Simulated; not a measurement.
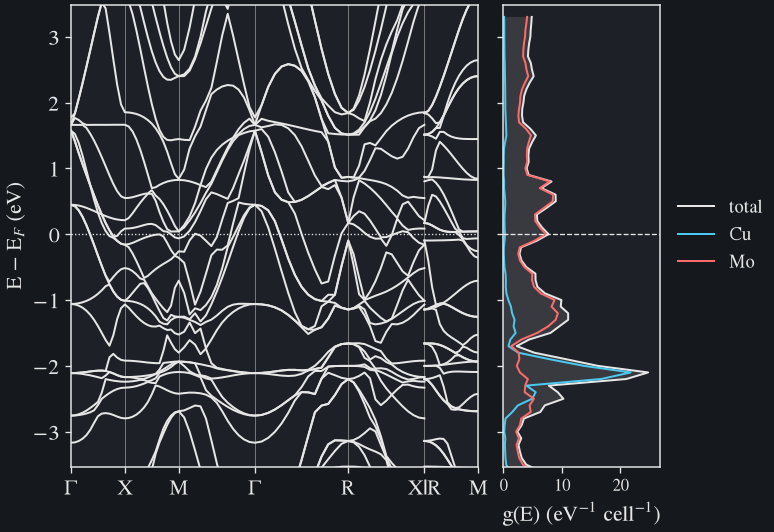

Band structure and density of states. Energies are counted from the Fermi level. The partial curves are projected on Löwdin-orthogonalised atomic shells.

Question: Which Bravais lattice do the labels of the path belong to?

Answer: A simple cubic lattice: the path Γ–X–M–Γ–R–X|R–M runs through the special points of its Brillouin zone.

System: CuMo₄, space group Pm-3m, 5 atoms in the cell; a = 4.66 Å, b = 4.66 Å, c = 4.66 Å, α = 90.00°, β = 90.00°, γ = 90.00°.

DFT PBE, scalar-relativistic, plane waves, PAW, no spin polarisation, 8×8×8 k mesh, 420 eV cutoff, Gaussian smearing of 0.1 eV.

Question: Does this material conduct, going by its bands?

Answer: A metal: bands cross the Fermi level along this path.

Question: On which lines of the path do bands cross the Fermi level?

Answer: Bands cross the Fermi level on every line of the path.

Question: What carries the states at the Fermi level?

Answer: By projected weight, the states within 0.3 eV of the Fermi level are Mo almost alone.

Question: Where is the tallest peak in the window, and which states make it?

Answer: The tallest peak in the window is at −2.1 eV; by projected weight it is Cu (80 %) and Mo (20 %).

The structure is an invented one, so it need not be a known or stable phase.

Time and hardware: the PBE single point behind this (5 atoms in its input) took 2 min of wall time on one thread of AMD EPYC 7R43 (Zen 3), with a peak memory of 0.57 GiB. The command was `dft run input.yaml --threads 1 --pin off --max-ram 2560MiB --backend cpu --events-out ev --progress --plain --runs-dir out`. The host was shared with other jobs. The program was a development build.
